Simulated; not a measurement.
# [C3H7]+ (SMILES C[CH+]C): MP2/cc-pVDZ

Aim: the energy change on altering one bond length of [C3H7]+ at MP2/cc-pVDZ, from 2 runs. 

The results are computed with an electronic-structure code.

### Step 1. The structure to begin with

[C3H7]+ has 10 atoms, charge +1, and is taken as a singlet. SMILES: `C[CH+]C`. The coordinates come from a PBE0-D4/def2-TZVP relaxation.

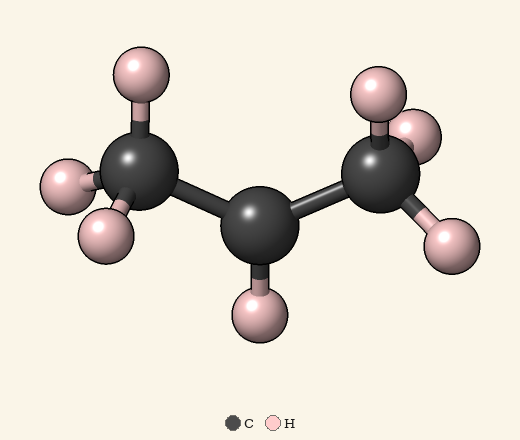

The structure, seen from a chosen angle (carbon dark grey, hydrogen pink).

### Step 2. A single-point energy at MP2/cc-pVDZ

Input file input.yaml:

```yaml
crystal:
  periodic: [false, false, false]
  atoms:
    - {symbol: C, position_ang: [-0.816200, 0.873400, -0.464500]}
    - {symbol: C, position_ang: [0.173500, -0.154700, -0.422500]}
    - {symbol: C, position_ang: [0.696200, -0.765000, 0.757600]}
    - {symbol: H, position_ang: [-1.706300, 0.291700, -0.812700]}
    - {symbol: H, position_ang: [-0.666300, 1.585500, -1.282300]}
    - {symbol: H, position_ang: [-1.064400, 1.329300, 0.491900]}
    - {symbol: H, position_ang: [0.566100, -0.506600, -1.379700]}
    - {symbol: H, position_ang: [0.930700, -1.826500, 0.627300]}
    - {symbol: H, position_ang: [0.174400, -0.528000, 1.682600]}
    - {symbol: H, position_ang: [1.712300, -0.299100, 0.802300]}
basis:
  gaussian:
    orbitals: cc-pVDZ
correlation:
  method: mp2
  frozen_orbitals: {C: 1, H: 0}
total_charge: 1
accuracy: high
```

Launch:

```
$ dft run input.yaml --threads 1 --pin off --max-ram 2610MiB --events-out events.jsonl --progress --plain --runs-dir runs
```

What it wrote:

```text
Warning: RAYON_NUM_THREADS=1 ignored (pool sized by the plan → 1); use --threads N
Functional definition: HF
  name "HF"
  exchange = exact_x
  correlation = 0
1896 factors; integrals over basis functions are off by at most 3.4e-9 eV
mean field evaluation 1: about -3191.1521 eV, gradient 3.4e1 eV
mean field evaluation 2: about -3191.1537 eV, gradient 3.4e1 eV
mean field evaluation 4: about -3194.3393 eV, gradient 2.6e0 eV
mean field evaluation 8: about -3194.3786 eV, gradient 4.6e-2 eV
mean field -3194.37860091 eV, -117.3912483558 hartree, gradient 1.6e-8 eV, S^2 0.000000; 0 other end points of the search recorded, 0 dependent functions left out
3 core orbitals not correlated: weight in the atoms' cores, before any rotation towards them, 1.000 or more for the frozen orbitals, at most 0.000 for the correlated occupied ones
reference -3194.37860091 eV, -117.3912483558 hartree; 9, 9 occupied and 65, 65 virtual orbitals, 1896 factors
second order -10.86379037 eV of doubles, -0.00000000 eV of singles
Total energy: -3205.24239127 eV, -117.7904852880 hartree
```

Wall time 1.8 s (1 thread of Arm Neoverse V1, shared host); peak memory 0.18 GiB.

### Step 3. The distorted shape at the same level

Input file molecule.yaml:

```yaml
basis:
  gaussian:
    orbitals: cc-pVDZ
crystal:
  periodic: [false, false, false]
  atoms:
    - {symbol: C, position_ang: [-0.886542, 1.191814, -0.425414]}
    - {symbol: C, position_ang: [0.103158, 0.163714, -0.383414]}
    - {symbol: C, position_ang: [0.625858, -0.446586, 0.796686]}
    - {symbol: H, position_ang: [-1.776642, 0.610114, -0.773614]}
    - {symbol: H, position_ang: [-0.736642, 1.903914, -1.243214]}
    - {symbol: H, position_ang: [-1.134742, 1.647714, 0.530986]}
    - {symbol: H, position_ang: [0.495758, -0.188186, -1.340614]}
    - {symbol: H, position_ang: [0.930700, -1.826500, 0.627300]}
    - {symbol: H, position_ang: [0.104058, -0.209586, 1.721686]}
    - {symbol: H, position_ang: [1.641958, 0.019314, 0.841386]}
total_charge: 1
correlation:
  method: mp2
  frozen_orbitals: {C: 1, H: 0}
accuracy: high
```

Launch:

```
$ dft run molecule.yaml --threads 1 --pin off --max-ram 2610MiB --events-out events.jsonl --progress --plain --runs-dir runs
```

What it wrote:

```text
Warning: RAYON_NUM_THREADS=1 ignored (pool sized by the plan → 1); use --threads N
[... 4 set-up lines as earlier in the session ...]
1900 factors; integrals over basis functions are off by at most 3.4e-9 eV
mean field evaluation 1: about -3189.7289 eV, gradient 3.4e1 eV
mean field evaluation 2: about -3189.7304 eV, gradient 3.4e1 eV
mean field evaluation 4: about -3193.1747 eV, gradient 2.7e0 eV
mean field evaluation 8: about -3193.2221 eV, gradient 7.9e-4 eV
mean field -3193.22212510 eV, -117.3487486536 hartree, gradient 1.9e-8 eV, S^2 0.000000; 0 other end points of the search recorded, 0 dependent functions left out
3 core orbitals not correlated: weight in the atoms' cores, before any rotation towards them, 1.000 or more for the frozen orbitals, at most 0.000 for the correlated occupied ones
reference -3193.22212510 eV, -117.3487486536 hartree; 9, 9 occupied and 65, 65 virtual orbitals, 1900 factors
second order -11.01071747 eV of doubles, -0.00000000 eV of singles
Total energy: -3204.23284257 eV, -117.7533850573 hartree
```

It took 1.9 s on 1 thread of Arm Neoverse V1, shared host; peak memory 0.18 GiB.

### Step 4. Results

At MP2/cc-pVDZ, 3 core orbitals frozen:

```
                                                         quantity          value
                                        first shape: total energy  -117.79049 Eh
         first shape: correlation energy (3 core orbitals frozen)     -399.2 mEh
                                    distorted shape: total energy  -117.75339 Eh
     distorted shape: correlation energy (3 core orbitals frozen)     -404.6 mEh
energy change with the C3–H8 bond stretched from 1.095 to 1.423 Å       1.010 eV
```

With the C3–H8 bond stretched from 1.095 to 1.423 Å the energy rises by 1.01 eV (23 kcal/mol). The first shape isn't relaxed at this level, so the change isn't measured from a minimum.
